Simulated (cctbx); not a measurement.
# Bonding in the diffraction of BP

BP in the cubic space group F4̄3m, with a = 4.551 Å. Static structure factors of the conventional cell, from a PBE density from GPAW (a 550 eV cutoff and 7 × 7 × 7 k-points), are set against those of free spherical atoms at the same places. The geometry is the one relaxed with PBE. The right panel gives the relative changes of the structure factors for X-rays and for electrons, without the weakest reflections.

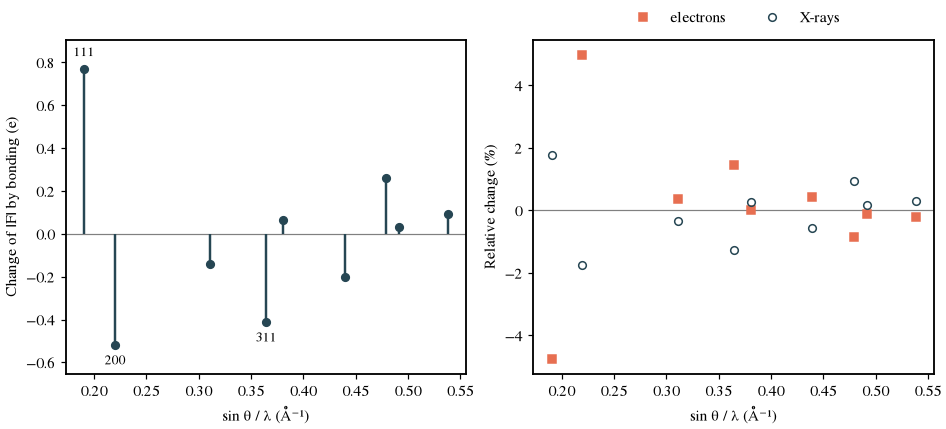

Among the reflections shown the largest change is on 111: |F| goes from 43.78 to 44.55 e, a change of +1.8 %. Electrons feel the nuclei and the electrons together, and at low angles the two nearly cancel, so the same change of density weighs more: for electrons the structure factor of 200 changes by 5.0 %, for X-rays by −1.7 %.

| reflection | d (Å) | free atoms (e) | crystal (e) | change (e) |
| --- | --- | --- | --- | --- |
| 111 | 2.628 | 43.78 | 44.55 | 0.771 |
| 200 | 2.276 | 29.62 | 29.10 | −0.518 |
| 220 | 1.609 | 41.62 | 41.48 | −0.139 |
| 311 | 1.372 | 32.28 | 31.87 | −0.411 |
| 222 | 1.314 | 23.98 | 24.05 | 0.066 |
| 400 | 1.138 | 35.16 | 34.95 | −0.200 |
| 331 | 1.044 | 28.05 | 28.31 | 0.262 |
| 420 | 1.018 | 20.79 | 20.82 | 0.033 |

Unless a measurement is named, the values are calculated.

Measured cost of this study's runs, whether or not they are used above (BP), on shared hosts:

| program | run | level | atoms | k-mesh | cutoff | hardware | wall time |
| --- | --- | --- | --- | --- | --- | --- | --- |
| GPAW | SCF and density | PBE | 2 | 7×7×7 | 550 eV | 4 MPI ranks of Intel Xeon Platinum 8559C (Emerald Rapids) | 3.8 s |
| cctbx | structure factors | – | – | – | – | 1 thread of Intel Xeon Platinum 8559C (Emerald Rapids) | 0.2 s |

Each time is that of one step. Some steps read the files of earlier runs, which need not all be listed here.
